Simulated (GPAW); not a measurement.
# free-standing triangular Fe monolayer, spacing 2.52 A: from the magnetic state to anisotropy

Aim: the anisotropy of free-standing triangular Fe monolayer, spacing 2.52 A from the Kohn–Sham states of one collinear run.

Main program and level: GPAW 26.7.0; PBE; plane waves with GPAW's PAW setups, scalar-relativistic.

## (1) Set-up

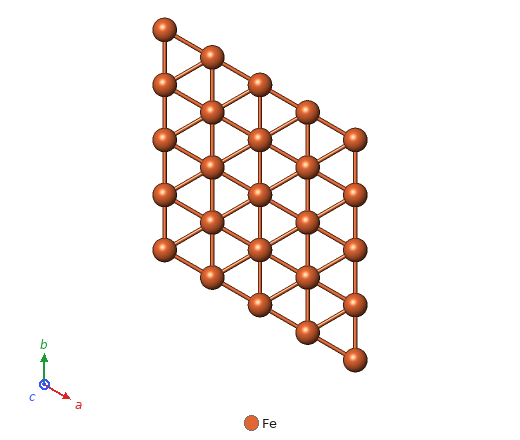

The cell as given, from above (iron orange). 4×4×1 cells are drawn. Some periodic images of atoms are drawn too.

The cell holds 1 atom: 1 Fe. Cell: a = 2.520 Å, b = 2.520 Å, c = 14.000 Å, α = 90.0°, β = 90.0°, γ = 120.0°. model lattice. Vacuum lies along c.

## (2) The magnetic state

All later steps read the density of this run.

File order1.py:

```python
import json
import numpy as np
from ase import Atoms
from ase.parallel import paropen, parprint
from gpaw import GPAW

atoms = Atoms(['Fe'],
    cell=[[2.52, 0.0, 0.0],
         [-1.26, 2.182384, 0.0],
         [0.0, 0.0, 14.0]],
    scaled_positions=[[0.0, 0.0, 0.5]],
    pbc=True,
    magmoms=[2.8])
atoms.calc = GPAW(mode={'name': 'pw', 'ecut': 440.0},
    xc='PBE',
    kpts={'size': (12, 12, 1), 'gamma': True},
    occupations={'name': 'fermi-dirac', 'width': 0.05},
    convergence={'density': 1e-05, 'energy': 1e-05},
    maxiter=200,
    symmetry={'tolerance': 1e-4},
    txt='order1.txt')
e = atoms.get_potential_energy(force_consistent=True)
res = {'free_energy': e, 'energy_sigma0': atoms.get_potential_energy(), 'fermi_energy': atoms.calc.get_fermi_level()}
res['moments'] = atoms.get_magnetic_moments().tolist()
res['total'] = atoms.get_magnetic_moment()
parprint('site moments (muB):', np.round(res['moments'], 3))
parprint(f"total moment: {res['total']:.3f} muB")
parprint(f'free energy: {e:.6f} eV')
atoms.calc.write('order1.gpw')
with paropen('results.json', 'w') as f:
    json.dump(res, f)
```

Started as:

```bash
$ OMP_NUM_THREADS=1 python3 order1.py > order1.log
```

Numbers of over 12 decimals in the logs are rounded to 6 here.

The log of the run:

```text
site moments (muB): [2.75]
total moment: 2.851 muB
free energy: -7.406719 eV

--- order1.txt ---
Input parameters:
  mode=PW(ecut=440.0),
  convergence={'density': 1e-05, 'energy': 1e-05},
  kpts=MonkhorstPack(size=(12, 12, 1), gamma=True),
  maxiter=200,
  occupations=Occupations(name='fermi-dirac', width=0.05),
  symmetry=Symmetry(tolerance=0.0001),
  xc=XC(name='PBE')

Diagonalizing LCAO Hamiltonian
Converting LCAO to pw mode

       Fe

Atoms  # Å, Bohr magnetons
|   | symbol |        x |        y |        z |    initial magnetic moments |
|---|--------|----------|----------|----------|-----------------------------|
| 0 |     Fe | 0.000000 | 0.000000 | 7.000000 | ( 0.0000,  0.0000,  2.8000) |

Unit cell  # Å
| periodic |         x |        y |         z |   lengths |     angles |
|----------|-----------|----------|-----------|-----------|------------|
|      yes |  2.520000 | 0.000000 |  0.000000 |  2.520000 |  90.000000 |
|      yes | -1.260000 | 2.182384 |  0.000000 |  2.520000 |  90.000000 |
|      yes |  0.000000 | 0.000000 | 14.000000 | 14.000000 | 120.000000 |

Number of symmetries: 24

BZ-sampling:
  Number of BZ points: 144
  Number of IBZ points: 19

  Monkhorst-Pack size: [12, 12, 1]
  Monkhorst-Pack shift: [0.041667, 0.041667, 0.0]

Plane wave coefficients: 1661
Cutoff: 440.000000 eV

Spin-components: 2 (collinear spins)
Bands:           9
Projectors:      6
Spin-degeneracy: 1
Datatype:        complex128

Parallelization:
  kpt:    1
  domain: 1
  band:   1

Density:
  Valence electrons: 8.0
  Components: 2
  Grid points: [14 14 70]
  Charge: 0.0  # |e|

Potential:
  Grid points: [14 14 70]

[... setups left out ...]
Reference energy: -34619.454600  # eV

eigensolver:
  PPCG
  Converge bands: occupied
  niter=2

density mixing:
  MSR1-Mixer
  Pratt-step length: 0.05
  Maximum mixing coefficient: 0.75
  Old densities: 10
  SVD Regularization: 0.005
  Good broyden scale: 1.0
  Trust region scale: 1.0
  Backstep threshold: 4.0
  History deletion threshold: 6.0
  Fourier metric: weight=20.0, sigma=0.015

occupation numbers:
  Fermi-Dirac:
    width: 0.0500  # eV

poisson solver:
  ecut: 3520.000000  # eV

xc functional:
  name: PBE with 2 nearest neighbor stencil

convergence criteria:
- Maximum integral of absolute [dens]ity change: 1e-05 electrons / valence electron
- Maximum [total energy] change in last 3 cyles: 1e-05 eV / valence electron
- Maximum integral of absolute [eigenst]ate change: 4e-08 eV^2 / valence electron
maximum number of iterations: 200

SCF iterations
|iter     |      energy | eigst |  dens |  magmom |
|---------|-------------|-------|-------|---------|
|iter:   1|       0s |   -7.652812 | +0.28 |       |  +2.8049|
|iter:   2|       1s |   -7.562568 | -1.52 | -0.75 |  +2.8071|
|iter:   3|       1s |   -7.371028 | -1.33 | -0.80 |  +2.8246|
|iter:   4|       2s |   -7.386427 | -2.00 | -1.20 |  +2.8369|
|iter:   5|       2s |   -7.396399 | -2.67 | -1.53 |  +2.8439|
|iter:   6|       3s |   -7.401294 | -2.55 | -1.80 |  +2.8556|
|iter:   7|       3s |   -7.401404 | -3.71 | -2.44 |  +2.8519|
|iter:   8|       4s |   -7.401448 | -4.20 | -2.53 |  +2.8518|
|iter:   9|       4s |   -7.401432c| -5.11 | -3.03 |  +2.8509|
|iter:  10|       5s |   -7.401433c| -5.91 | -3.53 |  +2.8507|
|iter:  11|       5s |   -7.401432c| -6.56 | -4.08 |  +2.8506|
|iter:  12|       5s |   -7.401432c| -7.27 | -4.60 |  +2.8506|
|iter:  13|       6s |   -7.401432c| -7.73c| -5.22c|  +2.8506|

Converged in 13 steps
Energy contributions relative to reference atoms: (reference = -34619.454600)

Energy contributions:
  Kinetic:           8.442341
  Coulomb:          -7.099704
  Zero:              0.122152
  External:          0.000000
  Xc:               -8.860934
  Entropy:          -0.010574
  Spinorbit:         0.000000
  ----------------------------
  Free energy:      -7.406719
  Extrapolated:     -7.401432

dipole moment: (-3.066377, -5.311122, -0.000069)  # |e|*Ang

Total magnetic moment: (0.000000, 0.000000, 2.850598)

Local magnetic moments
|        x |        y |        z |
|----------|----------|----------|
| 0.000000 | 0.000000 | 2.750128 |  # Fe   0

Fermi level: -2.260
Eigenvalues  # (at kpt = [-0.000, -0.000, 0.000])
| band index |      eig [eV] | occ [0-1] |      eig [eV] | occ [0-1] |
|------------|---------------|-----------|---------------|-----------|
|          0 |        -8.201 |     1.000 |        -7.596 |     1.000 |
|          1 |        -5.198 |     1.000 |        -2.523 |     0.995 |
|          2 |        -4.419 |     1.000 |        -1.939 |     0.002 |
|          3 |        -4.419 |     1.000 |        -1.938 |     0.002 |
|          4 |        -3.408 |     1.000 |        -1.938 |     0.002 |
|          5 |        -3.408 |     1.000 |        -0.547 |     0.000 |
|          6 |        -2.227 |     0.339 |        -0.547 |     0.000 |
|          7 |         1.837 |     0.000 |         1.883 |     0.000 |
|          8 |         2.870 |     0.000 |         2.784 |     0.000 |

No gap
No difference between direct/indirect transitions
```

It took 7.8 s on 1 MPI rank of Intel Xeon 6975P-C (Granite Rapids), shared host; peak memory 0.16 GiB.

Spin moment in the augmentation sphere by atom:

| atom | spin moment in the augmentation sphere (μB) |
| --- | --- |
| Fe1 | 2.75 |

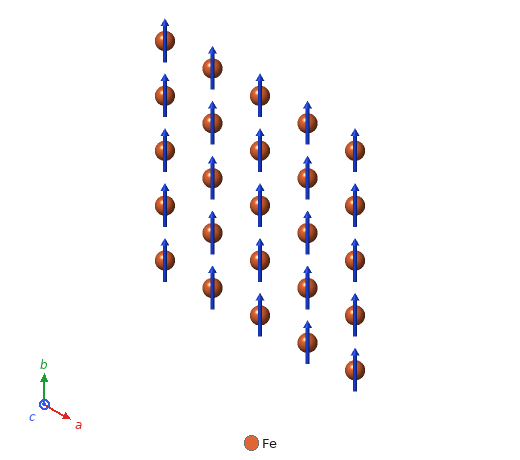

Spin moment in the augmentation sphere as arrows, the longest 2.75 μB. Up and down stand for the sign. Arrows give size and sign along the axis of quantisation, drawn up and down the page. 4×4×1 cells are drawn. Some periodic images of atoms are drawn too.

Read from the output:

* magnetization: 2.851 μB
* final state: ferromagnetic

After 13 cycles the largest moment stands at 2.75 μB.

## (3) States for the response

The steps that follow sum over empty states, which the ground-state run does not converge; 11 states a spin are converged here at the frozen density and written with their wave functions.

It starts from the saved density of the lowest of the states tried.

File nscf.py:

```python
from gpaw import GPAW

calc = GPAW('order1.gpw').fixed_density(
    kpts={'size': (16, 16, 1), 'gamma': True},
    nbands=15,
    convergence={'bands': 11, 'eigenstates': 1e-9},
    eigensolver='ppcg',
    parallel={'domain': 1},
    txt='nscf.txt')
calc.write('nscf.gpw', mode='all')
```

Started as:

```bash
$ OMP_NUM_THREADS=1 python3 nscf.py > nscf.log
```

The log of the run:

```text
Input parameters:
  mode=PW(ecut=440.0),
  convergence={'bands': 11, 'eigenstates': 1e-09},
  eigensolver=PPCG(niter=2, min_niter=1, max_buffer_mem=209715200, blocksize=None, rr_modulo=5, include_cg=True, promote_inner_dtype=False, tolerances=None),
  gpts=array([14, 14, 70]),
  kpts=MonkhorstPack(size=(16, 16, 1), gamma=True),
  maxiter=200,
  nbands=15,
  occupations=Occupations(name='fermi-dirac', width=0.05),
  parallel={'domain': 1},
  symmetry=Symmetry(tolerance=0.0001),
  xc=XC(name='PBE')
```

Run time: 16 s. Hardware: 1 MPI rank; peak memory 0.19 GiB.

## (4) Energy against the direction of the moments

Spin–orbit coupling is added in the basis of the saved states for each direction of the moments. The change in the band energy is the anisotropy energy, with no new self-consistent run.

File anisotropy.py:

```python
import json
import numpy as np
from ase.parallel import paropen, parprint
from gpaw import GPAW
from gpaw.spinorbit import soc_eigenstates

calc = GPAW('nscf.gpw')
angles = [[0.0, 0.0], [90.0, 0.0], [90.0, 90.0], [15.0, 0.0], [30.0, 0.0], [45.0, 0.0], [60.0, 0.0], [75.0, 0.0]]  # theta, phi in degrees
res = {'rows': []}
for scale in [1.0]:
    e0 = None
    for theta, phi in angles:
        soc = soc_eigenstates(calc, n2=11, scale=scale, theta=theta, phi=phi)
        e = soc.calculate_band_energy()
        e0 = e if e0 is None else e0
        orbital = soc.get_orbital_magnetic_moments()
        res['rows'].append([scale, theta, phi, 1000 * (e - e0), orbital.tolist()])
        parprint(f'scale {scale} theta {theta:6.1f} phi {phi:6.1f}  dE = {1000 * (e - e0):9.4f} meV  |L| =', np.round(np.linalg.norm(orbital, axis=1), 4))
with paropen('results.json', 'w') as f:
    json.dump(res, f)
```

Started as:

```bash
$ OMP_NUM_THREADS=1 python3 anisotropy.py > anisotropy.log
```

The log of the run:

```text
scale 1.0 theta    0.0 phi    0.0  dE =    0.0000 meV  |L| = [0.0809]
scale 1.0 theta   90.0 phi    0.0  dE =    0.1528 meV  |L| = [0.0755]
scale 1.0 theta   90.0 phi   90.0  dE =    0.1528 meV  |L| = [0.0755]
scale 1.0 theta   15.0 phi    0.0  dE =    0.0098 meV  |L| = [0.0806]
scale 1.0 theta   30.0 phi    0.0  dE =    0.0370 meV  |L| = [0.0796]
scale 1.0 theta   45.0 phi    0.0  dE =    0.0748 meV  |L| = [0.0782]
scale 1.0 theta   60.0 phi    0.0  dE =    0.1134 meV  |L| = [0.0769]
scale 1.0 theta   75.0 phi    0.0  dE =    0.1422 meV  |L| = [0.0759]
```

Elapsed: 2.9 s, on 1 MPI rank; peak memory 0.15 GiB.

Directions, in the order of the table: the normal; the first cell vector; the in-plane normal to it; 0.17 of the way from the normal to the first cell vector; 0.33 of the way from the normal to the first cell vector; 0.50 of the way from the normal to the first cell vector; 0.67 of the way from the normal to the first cell vector; 0.83 of the way from the normal to the first cell vector.

Theta from the Cartesian z axis, phi from x; spin up lies along the direction. Anisotropy, by row:

| spin-orbit scale | theta (degrees) | phi (degrees) | band energy less the first direction's (meV a cell) | orbital moment of atom 1 along the direction (μB) | sum of orbital moments along the direction (μB a cell) |
| --- | --- | --- | --- | --- | --- |
| 1 | 0 | 0 | 0 | 0.08093 | 0.08093 |
| 1 | 90 | 0 | 0.1528 | 0.07554 | 0.07554 |
| 1 | 90 | 90 | 0.1528 | 0.07554 | 0.07554 |
| 1 | 15 | 0 | 0.009836 | 0.08055 | 0.08055 |
| 1 | 30 | 0 | 0.03701 | 0.07952 | 0.07952 |
| 1 | 45 | 0 | 0.07484 | 0.07816 | 0.07816 |
| 1 | 60 | 0 | 0.1134 | 0.07683 | 0.07683 |
| 1 | 75 | 0 | 0.1422 | 0.07588 | 0.07588 |

## (5) Outcome

| Property | Result |
| --- | --- |
| state | ferromagnetic |
| largest site moment | 2.75 μB |
| spread of the directions' energies | 0.153 meV a cell |
| easiest direction tried | the normal |

What this shows: About the ferromagnetic state the directions differ by 0.153 meV a cell, with the normal easiest. The anisotropy comes from the force theorem at a frozen potential; it needs a check on a finer mesh, and shape anisotropy is not in it.

[Logs and program files are shortened in this print: banners, set-up blocks, solver, clock and traceback lines can be left out without a mark of their own.]

[Logs are printed without paths, hosts, clocks, repeated set-up lines and the standing remarks that a program may print on its own settings, such as how far it seeks lower states.]

[Hosts, paths, dates, database ids (printed as entryN), source tags and the programs' standing remarks are cut or masked in the printed files.]

[Where a cell is said to come from a database of computed structures, the database is the Materials Project.]
